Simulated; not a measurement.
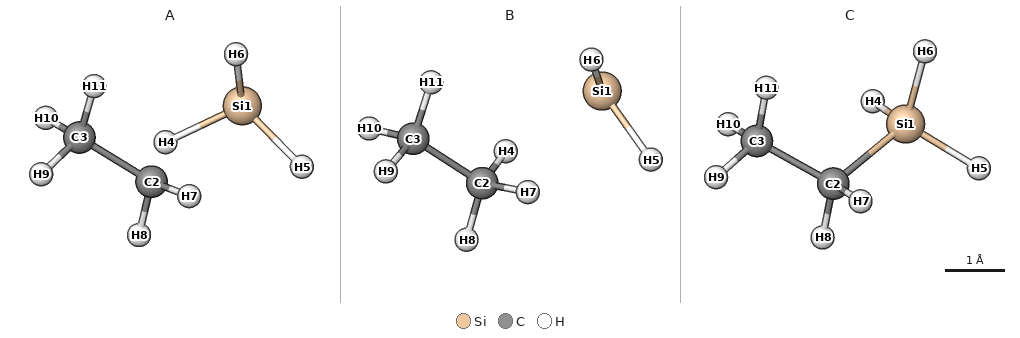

Three geometries of C2H8Si: a saddle point and the two minima that it joins, in shuffled order. Style: ball-and-stick. Shown at a tilt. Sticks join atoms that are closer than about 1.2 times the sum of their covalent radii (a little more with hydrogen).

Stationary points at PBE0-D4/def2-TZVP, single-point energies with CCSD(T)/CBS (def2-TZVPP where no basis is named). The energies are electronic, without zero-point or thermal terms, and both ends are the minima reached downhill from the saddle, with any fragments still in contact. CCSD(T)/CBS stands for a frozen-core estimate: MP2 correlation extrapolated from def2-TZVPP and def2-QZVPP, CCSD(T) minus MP2 from the smaller set.

**Which frame is the transition state, what reaction does it lead through, and what barrier is to be expected?**

Frame A is the saddle point. Counted by bonded pieces, C holds C₂H₈Si and B holds C₂H₆ + SiH₂. From C over the saddle to B, a bond forms: C2–H4 (2.77 → 1.55 → 1.13 Å). Bonds break: Si1–C2 (1.88 → 2.27 → 2.78 Å), Si1–H4 (1.49 → 1.50 → 1.95 Å). The saddle has one imaginary mode, 1196i cm⁻¹. With CCSD(T)/CBS the barrier is 70.6 kcal/mol from C and 19.9 kcal/mol from B, and B lies 50.6 kcal/mol above C. By Pauling bond orders of the changing bonds the saddle lies closer to C, the lower end, against what Hammond's postulate suggests.

Time and hardware: 3 of the runs behind this (PBE0-D4/def2-TZVP vibrational analysis; inputs of 11 atoms) needed 51 to 54 s of wall time each, on 2 threads (processor not recorded). The program was a development build.
